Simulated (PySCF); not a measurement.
# Excited-state calculation, with input and output: C₃H₆OS

- system: C₃H₆OS (thietane 1-oxide), SMILES O=S1CCC1
- method: TDDFT PBE0/def2-SVPD, vertical, gas phase, core orbitals frozen in the response (PySCF 2.14.0)

The geometry comes from this level: GFN2-xTB, MD frame at 250 fs, 200 K. It belongs to a series of runs on one base structure; here: MD frame at 250 fs, 200 K.

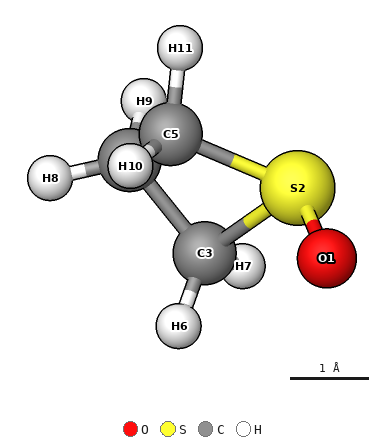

The input geometry (ball-and-stick view, seen at a tilt; atoms are numbered from 1 in the order of the input). Bond lengths as drawn: C–C 1.51 to 1.56 Å, C–H 1.04 to 1.13 Å, C–S 1.81 to 1.94 Å and O–S 1.47 Å.

Input
```
{"job": {"kind": "uv", "xc": "PBE0", "basis": "def2-SVPD", "nstates": 5, "ntriplets": 0}, "charge": 0, "multiplicity": 1}
O      1.926800    -2.009000     0.029700
S      1.167100    -0.992600    -0.721600
C     -0.737100    -1.117600    -0.383100
C     -0.718500     0.400300    -0.015600
C      0.740700     0.397900     0.359600
H     -0.906800    -1.796500     0.442500
H     -1.244000    -1.471400    -1.248200
H     -1.356700     0.689400     0.775400
H     -0.898400     1.004100    -0.839900
H      0.976800     0.259000     1.396400
H      1.246200     1.314200    -0.054000
```

The first line tells a small driver script what to run in PySCF; the rest is the geometry in Å.

Launched with:
```bash
OMP_NUM_THREADS=1 python <driver script> task.json out
```

The program's output
```
coarse grid: 9688 points
cycle   1  E = -590.4503218894  dE =  8.678e-01  |g| = 8.063e-01  |ddm| = 4.602e+00
cycle   2  E = -589.6393322422  dE =  8.110e-01  |g| = 2.086e+00  |ddm| = 3.763e+00
cycle   3  E = -590.5762541262  dE = -9.369e-01  |g| = 2.111e-01  |ddm| = 3.010e+00
cycle   4  E = -590.5845397150  dE = -8.286e-03  |g| = 1.215e-01  |ddm| = 5.236e-01
cycle   5  E = -590.5883926510  dE = -3.853e-03  |g| = 1.624e-02  |ddm| = 2.609e-01
cycle   6  E = -590.5884601306  dE = -6.748e-05  |g| = 5.118e-03  |ddm| = 4.645e-02
cycle   7  E = -590.5884666613  dE = -6.531e-06  |g| = 1.369e-03  |ddm| = 9.744e-03
final grid: 88816 points
cycle   8  E = -590.6582891884  dE = -1.006e-05  |g| = 1.136e-02  |ddm| = 7.283e-02
cycle   9  E = -590.6582079589  dE =  8.123e-05  |g| = 2.184e-02  |ddm| = 4.718e-02
cycle  10  E = -590.6583185517  dE = -1.106e-04  |g| = 2.998e-03  |ddm| = 3.406e-02
cycle  11  E = -590.6583204254  dE = -1.874e-06  |g| = 2.597e-04  |ddm| = 3.385e-03
cycle  12  E = -590.6583204439  dE = -1.846e-08  |g| = 8.163e-05  |ddm| = 9.114e-04
cycle  13  E = -590.6583204454  dE = -1.447e-09  |g| = 2.795e-05  |ddm| = 1.648e-04
cycle  14  E = -590.6583204455  dE = -1.965e-10  |g| = 6.700e-06  |ddm| = 7.212e-05
```

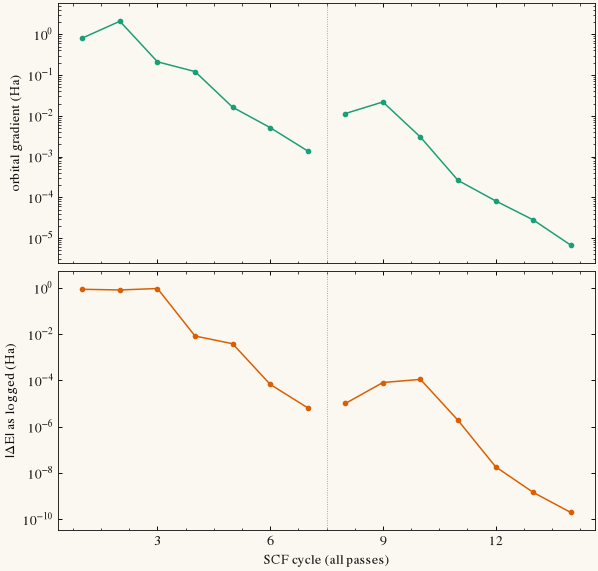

Convergence of the self-consistent field: orbital gradient and size of the energy change against the SCF cycle. The dotted line marks the change from a coarse to the final integration grid. The first 7 cycles use a coarse grid, the final grid takes over at cycle 8, and the field converges after 14 cycles in all.

```
converged SCF energy = -590.6583204455

Static polarisability (au): isotropic 58.406, principal 49.003 57.625 68.591

Singlet excitations
state   eV       nm        f      main configurations
  1   5.1882    239.0   0.02672   H->L 0.93
  2   5.5336    224.1   0.00192   H->L+1 0.87
  3   6.1606    201.3   0.02023   H->L+2 0.94
  4   6.3377    195.6   0.01025   H-1->L+1 0.59, H-1->L 0.31
  5   6.5509    189.3   0.03608   H-1->L 0.40, H-1->L+1 0.28, H->L+4 0.21
```

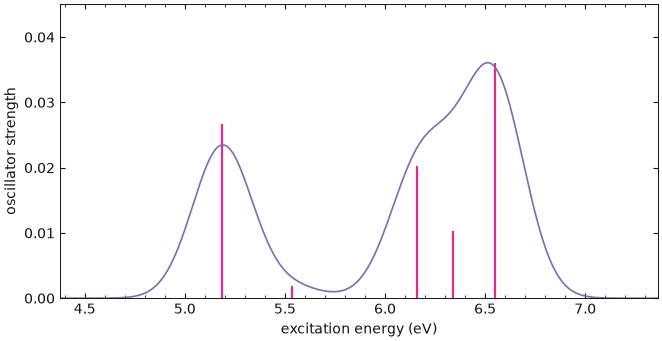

Computed excitations as sticks (degenerate states added up, dark ones marked on the axis), with a Gaussian envelope of 0.35 eV full width at half maximum, scaled to the tallest. Of the 5 states the lowest lies at 5.19 eV (f = 0.027); the strongest line is at 6.55 eV, or 189 nm (f = 0.036).

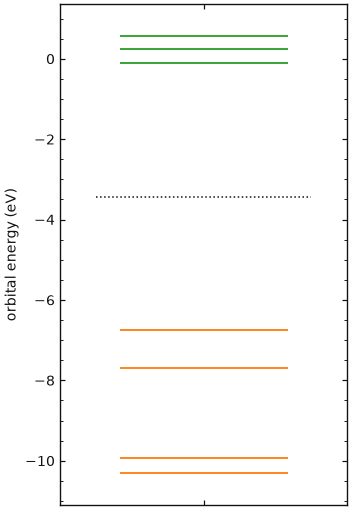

Orbital energies near the frontier; the dotted line parts filled from empty levels, and levels within 0.02 eV of each other stand side by side. Highest filled −6.75 eV, lowest empty −0.11 eV, 6.64 eV apart.

Summary

```json
{"quantity": "outcome", "value": "converged"}
{"quantity": "total energy", "value": "−590.658320 hartree"}
{"quantity": "HOMO", "value": "−6.75 eV"}
{"quantity": "LUMO", "value": "−0.11 eV"}
{"quantity": "dipole moment", "value": "4.21 D"}
{"quantity": "mean polarisability", "value": "58.41 a.u."}
{"quantity": "lowest excitation", "value": "5.19 eV"}
{"quantity": "hardware", "value": "1 CPU thread, shared host"}
{"quantity": "wall time", "value": "11 s"}
{"quantity": "peak memory", "value": "0.69 GiB"}
```

Hardware used: one thread of Arm Neoverse V2. The machine was shared with other jobs.
